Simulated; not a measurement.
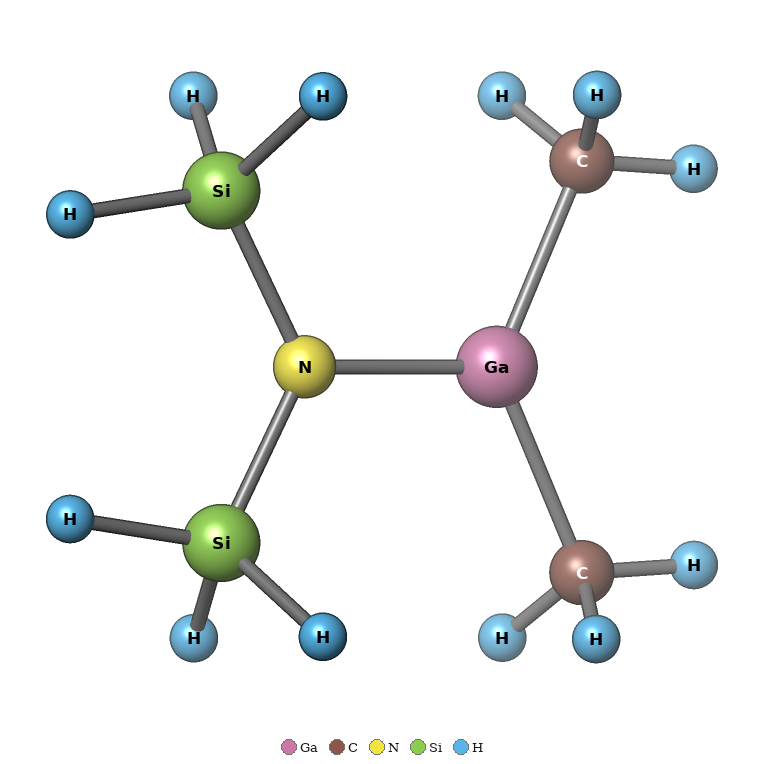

Atoms fade into the background with distance from the viewer. The computed structure is the end point of a PBE0-D4/def2-TZVP optimisation.

Which symmetry elements does this geometry have?

Answer. It has 1 C2 axis and 2 mirror planes, so the point group is C2v. The group has 4 operations. The geometry is achiral, and symmetry allows a dipole moment.

Time and hardware: the PBE0-D4/def2-TZVP relaxation behind this (18 atoms in its input) took 82 s on one NVIDIA H100 GPU, with 4 threads of AMD EPYC 7R13. The host and GPU were shared, and the program was a development build.
